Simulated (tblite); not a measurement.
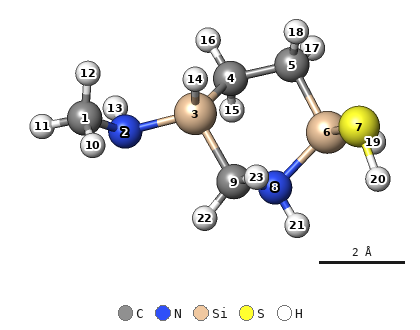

Fig. 1: The starting structure (ball-and-stick view, seen at a tilt; atoms are numbered from 1 in the order of the input).

**Run report: C₄H₁₄N₂SSi₂, geometry relaxation (part 1 of 2)**

System: C₄H₁₄N₂SSi₂.
Method: GFN2-xTB geometry optimisation, gas phase (tblite 0.8.0).

It belongs to a series of runs on one base structure; here: CH2 inserted into a N-Si bond.

**The input**
```
{"job": {"kind": "relax", "xc": "GFN2-xTB", "basis": "xTB"}, "charge": 0, "multiplicity": 1}
C      3.430000     0.333600     0.392200
N      2.340200     0.104800    -0.547300
Si     0.777400    -0.086200     0.268200
C     -0.138500    -1.522800    -0.508100
C     -1.513000    -1.679700     0.127800
Si    -2.419700    -0.045100    -0.060800
S     -2.942200     0.759800     1.846400
N     -1.314100     1.058100    -0.965800
C     -0.223600     1.448900    -0.112000
H      3.283600     1.321200     0.893600
H      4.369400     0.340400    -0.187000
H      3.468900    -0.452900     1.163700
H      2.526900    -0.781400    -1.065600
H      0.971500    -0.235000     1.701900
H     -0.313700    -1.251600    -1.567400
H      0.427900    -2.462100    -0.435800
H     -2.063500    -2.467300    -0.430800
H     -1.477000    -2.010900     1.175400
H     -3.618600    -0.303400    -0.845000
H     -3.431800     2.065900     1.730700
H     -1.895900     1.859000    -1.277900
H      0.393200     2.226200    -0.606000
H     -0.642000     1.807700     0.865700
```

The first line tells a small driver script what to run in tblite; the rest is the geometry in Å.

Launched with:
```bash
OMP_NUM_THREADS=1 python <driver script> task.json out
```

**Output**
```
step      E/eV     max force
  0    -769.21271    2.555
  1    -769.46093    1.065
  2    -769.55224    0.710
  3    -769.60306    0.759
  4    -769.69943    0.734
  5    -769.75696    0.535
  6    -769.80209    0.412
  7    -769.82822    0.342
  8    -769.84987    0.338
  9    -769.86531    0.304
 10    -769.87830    0.204
 11    -769.88876    0.225
 12    -769.89752    0.221
 13    -769.90433    0.178
 14    -769.90978    0.134
 15    -769.91493    0.171
 16    -769.92061    0.188
 17    -769.92653    0.199
 18    -769.93181    0.159
 19    -769.93614    0.179
 20    -769.94006    0.170
 21    -769.94444    0.198
 22    -769.94984    0.248
 23    -769.95604    0.227
 24    -769.96229    0.191
 25    -769.96772    0.155
 26    -769.97211    0.143
 27    -769.97623    0.184
 28    -769.98093    0.174
 29    -769.98672    0.181
 30    -769.99316    0.173
 31    -769.99879    0.154
 32    -770.00354    0.164
 33    -770.00851    0.158
 34    -770.01291    0.154
 35    -770.01532    0.133
 36    -770.01797    0.090
 37    -770.02028    0.123
 38    -770.02405    0.154
 39    -770.02839    0.187
 40    -770.03314    0.154
 41    -770.03607    0.087
 42    -770.03798    0.080
 43    -770.03983    0.104
 44    -770.04125    0.126
 45    -770.04260    0.076
 46    -770.04362    0.064
 47    -770.04475    0.078
 48    -770.04587    0.098
 49    -770.04732    0.085
 50    -770.04850    0.071
 51    -770.04959    0.083
 52    -770.05066    0.082
 53    -770.05172    0.077
 54    -770.05249    0.049
 55    -770.05310    0.049
 56    -770.05377    0.065
 57    -770.05469    0.088
 58    -770.05593    0.083
 59    -770.05735    0.081
 60    -770.05861    0.083
 61    -770.06049    0.111
 62    -770.06270    0.133
 63    -770.06486    0.104
 64    -770.06618    0.093
 65    -770.06704    0.082
 66    -770.06799    0.073
 67    -770.06965    0.078
 68    -770.07081    0.081
 69    -770.07227    0.082
 70    -770.07324    0.067
 71    -770.07420    0.054
 72    -770.07506    0.053
 73    -770.07588    0.076
 74    -770.07676    0.080
 75    -770.07779    0.071
 76    -770.07870    0.092
 77    -770.07997    0.081
 78    -770.08124    0.077
 79    -770.08294    0.082
 80    -770.08419    0.085
 81    -770.08594    0.112
 82    -770.08736    0.125
 83    -770.08917    0.119
 84    -770.09120    0.097
 85    -770.09415    0.125
 86    -770.09605    0.117
 87    -770.09769    0.084
 88    -770.09933    0.099
 89    -770.10116    0.101
 90    -770.10320    0.104
 91    -770.10565    0.119
 92    -770.10785    0.132
 93    -770.11102    0.113
 94    -770.11394    0.099
 95    -770.11648    0.094
 96    -770.12009    0.115
 97    -770.12451    0.163
 98    -770.12870    0.142
 99    -770.13249    0.159
100    -770.13629    0.153
101    -770.14084    0.199
102    -770.14726    0.152
103    -770.15317    0.121
104    -770.15710    0.125
105    -770.16110    0.166
106    -770.16646    0.211
107    -770.17080    0.324
108    -770.17521    0.131
109    -770.17762    0.257
110    -770.18092    0.127
111    -770.18364    0.123
112    -770.18575    0.089
113    -770.18741    0.098
114    -770.18873    0.073
115    -770.18977    0.077
116    -770.19043    0.054
117    -770.19109    0.062
118    -770.19183    0.059
119    -770.19256    0.053
120    -770.19309    0.043
121    -770.19358    0.046
122    -770.19418    0.053
123    -770.19496    0.055
124    -770.19588    0.070
125    -770.19690    0.083
126    -770.19818    0.098
127    -770.20002    0.120
128    -770.20243    0.133
129    -770.20453    0.119
130    -770.20591    0.087
131    -770.20648    0.115
132    -770.20738    0.067
133    -770.20831    0.097
134    -770.20954    0.115
135    -770.21154    0.088
136    -770.21282    0.080
137    -770.21417    0.076
138    -770.21561    0.090
139    -770.21695    0.102
140    -770.21808    0.089
141    -770.21914    0.077
142    -770.22075    0.102
143    -770.22166    0.090
144    -770.22323    0.097
145    -770.22402    0.057
146    -770.22457    0.076
147    -770.22509    0.043
148    -770.22603    0.051
149    -770.22675    0.058
150    -770.22756    0.063
151    -770.22838    0.069
152    -770.22912    0.060
153    -770.22995    0.076
154    -770.23068    0.083
155    -770.23103    0.129
156    -770.23197    0.077
157    -770.23265    0.047
158    -770.23389    0.064
159    -770.23468    0.067
160    -770.23579    0.062
161    -770.23643    0.060
162    -770.23692    0.047
163    -770.23742    0.054
164    -770.23807    0.077
165    -770.23836    0.085
166    -770.23925    0.058
167    -770.23973    0.059
168    -770.24060    0.064
169    -770.24119    0.050
170    -770.24178    0.050
171    -770.24225    0.063
172    -770.24277    0.057
173    -770.24341    0.055
174    -770.24427    0.050
175    -770.24473    0.049
176    -770.24551    0.056
177    -770.24625    0.073
178    -770.24727    0.078
179    -770.24845    0.074
180    -770.24971    0.092
181    -770.24942    0.317
182    -770.25252    0.083
183    -770.25391    0.059
184    -770.25598    0.096
185    -770.25658    0.092
186    -770.25819    0.128
187    -770.25916    0.071
188    -770.26002    0.077
189    -770.26081    0.059
190    -770.26177    0.075
191    -770.26303    0.070
192    -770.26387    0.093
193    -770.26460    0.058
194    -770.26512    0.095
195    -770.26579    0.052
196    -770.26669    0.040
197    -770.26737    0.035
198    -770.26781    0.041
199    -770.26802    0.035
200    -770.26817    0.033
201    -770.26830    0.036
202    -770.26845    0.030
203    -770.26861    0.026
204    -770.26875    0.025
205    -770.26891    0.026
206    -770.26908    0.026
207    -770.26923    0.024
208    -770.26935    0.024
209    -770.26947    0.023
210    -770.26960    0.022
211    -770.26971    0.024
212    -770.26981    0.024
213    -770.26992    0.023
214    -770.27005    0.026
215    -770.27018    0.029
216    -770.27030    0.025
217    -770.27040    0.023
218    -770.27050    0.022
219    -770.27063    0.025
220    -770.27081    0.025
221    -770.27101    0.025
222    -770.27120    0.028
223    -770.27138    0.031
224    -770.27157    0.028
225    -770.27177    0.039
226    -770.27196    0.034
227    -770.27212    0.032
228    -770.27225    0.027
229    -770.27237    0.029
230    -770.27249    0.018
231    -770.27258    0.025
232    -770.27265    0.015
233    -770.27270    0.016
234    -770.27274    0.016
235    -770.27279    0.019
236    -770.27285    0.019
237    -770.27290    0.019
238    -770.27296    0.017
239    -770.27302    0.017
240    -770.27308    0.019
241    -770.27313    0.017
242    -770.27318    0.013
243    -770.27322    0.014
244    -770.27325    0.019
245    -770.27328    0.014
246    -770.27332    0.014
247    -770.27338    0.018
248    -770.27343    0.019
249    -770.27350    0.016
250    -770.27354    0.011
251    -770.27357    0.012
252    -770.27360    0.011
253    -770.27362    0.010
```

**Trajectory as extended XYZ (Å, eV, eV/Å), 10 of the 254 frames kept, from step=0 to step=253**
```
23
Properties=species:S:1:pos:R:3:forces:R:3 step=0 energy=-769.21271
C     3.4300    0.3336    0.3922    0.2470   0.3620  -0.1990
N     2.3402    0.1048   -0.5473   -0.5290  -1.2960   0.3560
Si    0.7774   -0.0862    0.2682    1.2940   0.0920  -0.5170
C    -0.1385   -1.5228   -0.5081   -0.1130  -0.3400  -0.1900
C    -1.5130   -1.6797    0.1278   -0.2750  -0.6210  -0.0740
Si   -2.4197   -0.0451   -0.0608    0.4400   0.7510  -1.5220
S    -2.9422    0.7598    1.8464   -0.4830   0.9320   0.8490
N    -1.3141    1.0581   -0.9658   -2.4520  -0.5480   0.4630
C    -0.2236    1.4489   -0.1120    0.0520   1.0180   0.5570
H     3.2836    1.3212    0.8936    0.1220  -0.8110  -0.4610
H     4.3694    0.3404   -0.1870   -0.2440   0.1110   0.4460
H     3.4689   -0.4529    1.1637    0.2160   0.3220  -0.1560
H     2.5269   -0.7814   -1.0656    0.0630   1.0440   0.3700
H     0.9715   -0.2350    1.7019   -0.1000  -0.1190   0.3790
H    -0.3137   -1.2516   -1.5674    0.2900  -0.4090   0.4240
H     0.4279   -2.4621   -0.4358   -0.1970   0.1780  -0.2370
H    -2.0635   -2.4673   -0.4308    0.1560   0.3840   0.4000
H    -1.4770   -2.0109    1.1754    0.2150   0.0910  -0.3030
H    -3.6186   -0.3034   -0.8450   -0.1020   0.2870  -0.0920
H    -3.4318    2.0659    1.7307    0.4980  -1.2020  -0.3690
H    -1.8959    1.8590   -1.2779    0.7780  -0.4050   0.0740
H     0.3932    2.2262   -0.6060   -0.4510  -0.2250   0.3890
H    -0.6420    1.8077    0.8657    0.5750   0.4040  -0.5860
23
Properties=species:S:1:pos:R:3:forces:R:3 step=28 energy=-769.98093
C     3.5403    0.3882    0.3699   -0.0750  -0.0190  -0.0120
N     2.3714   -0.0477   -0.3652   -0.0640  -0.0700  -0.0060
Si    0.7758   -0.1309    0.3028    0.0250  -0.0310   0.0790
C    -0.1755   -1.5707   -0.4982    0.0610   0.0660  -0.0330
C    -1.5788   -1.6636    0.0997    0.0640  -0.0570  -0.0320
Si   -2.5216   -0.0346   -0.0983    0.0260   0.0460   0.0140
S    -3.2518    0.4692    1.8836   -0.0250  -0.0140   0.1690
N    -1.4692    1.1506   -0.7453    0.0710   0.0650   0.0250
C    -0.1882    1.4711   -0.1354    0.1380  -0.0010   0.0580
H     3.3230    1.3287    0.8699   -0.0570  -0.0040  -0.0040
H     4.3780    0.5402   -0.3134   -0.0660   0.0250   0.0070
H     3.8433   -0.3414    1.1283    0.0290   0.0230   0.0190
H     2.6170   -0.8020   -0.9893   -0.0080  -0.0340   0.0060
H     0.7444   -0.3323    1.7690    0.0570   0.0520  -0.0690
H    -0.2641   -1.4007   -1.5714    0.0060   0.0170  -0.0220
H     0.3503   -2.5220   -0.3790   -0.0630   0.0410   0.0510
H    -2.1310   -2.4761   -0.3738   -0.0410  -0.0090  -0.0530
H    -1.5039   -1.9257    1.1561   -0.0010   0.0210   0.0170
H    -3.6824    0.0244   -0.9727   -0.0600  -0.1020  -0.1270
H    -3.3443    1.7709    1.6714   -0.0120   0.0170  -0.0240
H    -1.8853    1.9683   -1.1653   -0.0780  -0.0080  -0.0140
H     0.3898    2.0676   -0.8460   -0.0070   0.0130   0.0150
H    -0.3420    2.0955    0.7585    0.0800  -0.0340  -0.0660
23
Properties=species:S:1:pos:R:3:forces:R:3 step=56 energy=-770.05377
C     3.4692    0.4834    0.2946    0.0010   0.0000   0.0010
N     2.3758   -0.2701   -0.2690    0.0110  -0.0300   0.0050
Si    0.7751   -0.2043    0.3530   -0.0180   0.0610  -0.0110
C    -0.1900   -1.5998   -0.4811    0.0440   0.0000  -0.0020
C    -1.6133   -1.6445    0.0584    0.0170  -0.0170  -0.0170
Si   -2.5004    0.0173   -0.0952    0.0150   0.0460   0.0380
S    -3.5423    0.3037    1.8018    0.0300   0.0110  -0.0160
N    -1.4420    1.3029   -0.4730    0.0230   0.0110   0.0320
C    -0.0241    1.4457   -0.1989   -0.0210   0.0130  -0.0250
H     3.0645    1.3332    0.8354    0.0180   0.0350  -0.0050
H     4.1303    0.8518   -0.4933    0.0040  -0.0180  -0.0140
H     4.0604   -0.1202    0.9896    0.0150   0.0430   0.0240
H     2.6964   -1.1364   -0.6737   -0.0130   0.0180  -0.0010
H     0.6775   -0.2802    1.8258    0.0010  -0.0440  -0.0160
H    -0.2122   -1.4335   -1.5588   -0.0410  -0.0020  -0.0050
H     0.2878   -2.5679   -0.3242    0.0070  -0.0200  -0.0040
H    -2.1855   -2.4079   -0.4713   -0.0400  -0.0210  -0.0010
H    -1.5845   -1.9523    1.1049   -0.0220   0.0050   0.0000
H    -3.5227    0.0820   -1.1390   -0.0410  -0.0280  -0.0210
H    -3.4587    1.6235    1.8036   -0.0210   0.0030  -0.0150
H    -1.8628    2.1663   -0.7830    0.0210   0.0040   0.0240
H     0.4624    1.8113   -1.1119    0.0260  -0.0390   0.0300
H     0.1342    2.2232    0.5612   -0.0170  -0.0290  -0.0020
23
Properties=species:S:1:pos:R:3:forces:R:3 step=84 energy=-770.09120
C     3.4096    0.6328    0.1685   -0.0490  -0.0290   0.0060
N     2.4351   -0.3848   -0.1593    0.0280  -0.0310   0.0000
Si    0.8088   -0.3561    0.3992    0.0220   0.0890  -0.0160
C    -0.2222   -1.6528   -0.5159   -0.0210   0.0080   0.0350
C    -1.6478   -1.6273    0.0267   -0.0540   0.0110   0.0290
Si   -2.4420    0.0874   -0.0540    0.0010  -0.0070  -0.0660
S    -3.6817    0.2783    1.7180   -0.0200  -0.0680  -0.0100
N    -1.3259    1.3794   -0.0768    0.0410  -0.0010   0.0360
C     0.1180    1.3270   -0.1628    0.0130   0.0560  -0.0450
H     2.8800    1.5396    0.4424    0.0340   0.0320  -0.0130
H     4.0434    0.8460   -0.6965   -0.0120  -0.0450   0.0200
H     4.0526    0.3451    1.0069   -0.0470  -0.0210  -0.0280
H     2.8741   -1.2783   -0.3192   -0.0120   0.0040  -0.0030
H     0.6027   -0.4625    1.8579    0.0480  -0.0500   0.0140
H    -0.2456   -1.4281   -1.5830    0.0170  -0.0070  -0.0060
H     0.1984   -2.6536   -0.4149   -0.0290  -0.0340   0.0070
H    -2.2868   -2.3157   -0.5310    0.0690  -0.0560  -0.0390
H    -1.6552   -1.9862    1.0565    0.0580   0.0160   0.0260
H    -3.3575    0.1981   -1.2015    0.0180  -0.0010   0.0150
H    -3.8551    1.5836    1.6303   -0.0010   0.0520  -0.0200
H    -1.6910    2.2925   -0.2982   -0.0150   0.0680   0.0210
H     0.4519    1.5308   -1.1908   -0.0600  -0.0060   0.0130
H     0.5315    2.1318    0.4533   -0.0290   0.0190   0.0220
```

Cost: the GFN2-xTB geometry optimisation behind this (23 atoms in its input) took 5.6 s of wall time on one thread of Arm Neoverse N1, with a peak memory of 0.18 GiB. The host was shared with other jobs.
